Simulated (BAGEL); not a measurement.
# AlH2O (SMILES [O][AlH2]) at UHF/STO-3G (density fitting with qzvpp-jkfit)

Aim: the vertical ionisation energy of AlH2O at UHF/STO-3G (density fitting with qzvpp-jkfit), from 2 runs. 

The calculation is run with BAGEL 1.2.2.

**1. The molecule**

The species is AlH2O (4 atoms), meant as a doublet with charge 0. As SMILES, `[O][AlH2]`. The shape is that of a PBE0-D4/def2-TZVP optimisation.

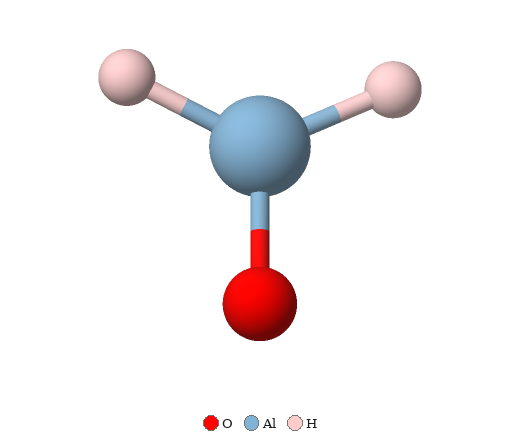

Viewed from a chosen angle; oxygen red, aluminium light blue, hydrogen pink.

**2. The energy at UHF/STO-3G (density fitting with qzvpp-jkfit)**

The input, hf.json:

```json
{ "bagel": [

{
  "title": "molecule",
  "basis": "sto-3g",
  "df_basis": "qzvpp-jkfit",
  "angstrom": "true",
  "geometry": [
    { "atom": "O", "xyz": [       0.062600,      -0.856300,       1.401400 ] },
    { "atom": "Al", "xyz": [       0.011300,       0.029900,      -0.080400 ] },
    { "atom": "H", "xyz": [      -1.149600,      -0.360800,      -1.076000 ] },
    { "atom": "H", "xyz": [       1.131100,       1.126800,      -0.265300 ] }
  ]
},

{
  "title": "uhf",
  "charge": 0,
  "nopen": 1
},

{
  "title": "print",
  "file": "orbitals.molden",
  "orbitals": "true"
}

]}
```

Command:

```sh
$ BAGEL_NUM_THREADS=1 BAGEL hf.json > hf.out
```

Output:

```text
* using 1 threads per process

  ===============================================================
  ===============================================================

  *** Geometry ***

  { "atom" : "O", "xyz" : [      0.118297,     -1.618172,      2.648262 ] },
  { "atom" : "Al", "xyz" : [      0.021354,      0.056503,     -0.151934 ] },
  { "atom" : "H", "xyz" : [     -2.172429,     -0.681813,     -2.033345 ] },
  { "atom" : "H", "xyz" : [      2.137469,      2.129343,     -0.501344 ] },

  Number of auxiliary basis functions:      241

  Since a DF basis is specified, we compute 2- and 3-index integrals:
    o Being stored without compression. Storage requirement is 0.000 GB

  Number of basis functions:       16
  Number of electrons      :       23

    * METHOD: MOLECULE                             0.04

  *** Open-shell HF ***

  === Nuclear Repulsion ===
    43.7851309715

      * DIIS with orbital gradients will be used.

  === UHF iteration (sto-3g) ===
      0       -313.56105374          0.10592395           0.00
      1       -313.62425160          0.14133932           0.00
      2       -313.91413814          0.05769433           0.00
      3       -313.99725508          0.01125915           0.00
      4       -314.00390740          0.00141800           0.00
      5       -314.00434155          0.00051873           0.00
      6       -314.00457376          0.00008885           0.00
      7       -314.00461629          0.00003665           0.00
      8       -314.00463178          0.00002546           0.00
      9       -314.00464344          0.00000277           0.00
     10       -314.00464349          0.00000049           0.00
     11       -314.00464349          0.00000008           0.00
     12       -314.00464349          0.00000007           0.00
     13       -314.00464349          0.00000005           0.00
     14       -314.00464349          0.00000003           0.00
     15       -314.00464349          0.00000002           0.00
     16       -314.00464349          0.00000000           0.00
    * SCF iteration converged.

    * S^2 (UHF) is 0.7562

    * Permanent dipole moment:
           (    0.013880,    -0.242393,     0.405545) a.u.

    * METHOD: UHF                                  0.08

    * METHOD: PRINT                                0.00

  ===============================================================
```

Wall time 0.24 s (1 thread of Arm Neoverse V1, shared host).

**3. The singlet cation at the same level**

The input, calc.json:

```json
{ "bagel" : [

{
  "title" : "molecule",
  "basis" : "sto-3g",
  "df_basis" : "qzvpp-jkfit",
  "angstrom" : true,
  "geometry" : [
    { "atom" : "O", "xyz" : [       0.062600,      -0.856300,       1.401400 ] },
    { "atom" : "Al", "xyz" : [       0.011300,       0.029900,      -0.080400 ] },
    { "atom" : "H", "xyz" : [      -1.149600,      -0.360800,      -1.076000 ] },
    { "atom" : "H", "xyz" : [       1.131100,       1.126800,      -0.265300 ] }
  ]
},

{ "title" : "hf", "charge" : 1 },

{ "title" : "print", "file" : "orbitals.molden", "orbitals" : true }

]}
```

Command:

```sh
$ BAGEL_NUM_THREADS=1 BAGEL calc.json > calc.out
```

Output:

```text
* using 1 threads per process

  ===============================================================
  ===============================================================

  *** Geometry ***

  { "atom" : "O", "xyz" : [      0.118297,     -1.618172,      2.648262 ] },
  { "atom" : "Al", "xyz" : [      0.021354,      0.056503,     -0.151934 ] },
  { "atom" : "H", "xyz" : [     -2.172429,     -0.681813,     -2.033345 ] },
  { "atom" : "H", "xyz" : [      2.137469,      2.129343,     -0.501344 ] },

  Number of auxiliary basis functions:      241

  Since a DF basis is specified, we compute 2- and 3-index integrals:
    o Being stored without compression. Storage requirement is 0.000 GB

  Number of basis functions:       16
  Number of electrons      :       23

    * METHOD: MOLECULE                             0.04

  *** RHF ***

  === Nuclear Repulsion ===
    43.7851309715

      * DIIS with orbital gradients will be used.

  === RHF iteration (sto-3g) ===
      0       -313.26136284          0.07189685           0.00
      1       -313.19902933          0.08494763           0.00
      2       -313.62900152          0.01578479           0.00
      3       -313.66230854          0.00473018           0.00
      4       -313.66697474          0.00135714           0.00
      5       -313.66731002          0.00027595           0.00
      6       -313.66731946          0.00002576           0.00
      7       -313.66731954          0.00000303           0.00
      8       -313.66731955          0.00000062           0.00
      9       -313.66731955          0.00000009           0.00
     10       -313.66731955          0.00000006           0.00
     11       -313.66731955          0.00000005           0.00
     12       -313.66731955          0.00000001           0.00
     13       -313.66731955          0.00000000           0.00
    * SCF iteration converged.

    * Permanent dipole moment:
           (   -0.004242,     0.071758,    -0.119729) a.u.

    * METHOD: HF                                   0.06

    * METHOD: PRINT                                0.00

  ===============================================================
```

Run time: 0.24 s. Hardware: 1 thread of Arm Neoverse V1, shared host.

**4. What came out**

At UHF/STO-3G (density fitting with qzvpp-jkfit):

```
                                          quantity          value
                       doublet AlH2O: total energy  -314.00464 Eh
                      doublet AlH2O: dipole moment         1.20 D
                               doublet AlH2O: ⟨S²⟩          0.756
                      singlet cation: total energy  -313.66732 Eh
                       singlet cation: HOMO energy      -17.02 eV
                       singlet cation: LUMO energy       -6.72 eV
                     singlet cation: HOMO–LUMO gap       10.29 eV
vertical ionisation energy (to the singlet cation)       9.179 eV
```

**Reading.** The vertical ionisation energy comes to 9.18 eV (886 kJ/mol). Only the singlet of the ionised species was computed; a triplet could lie lower. In a minimal basis such a difference can be off by several eV, whatever the method.
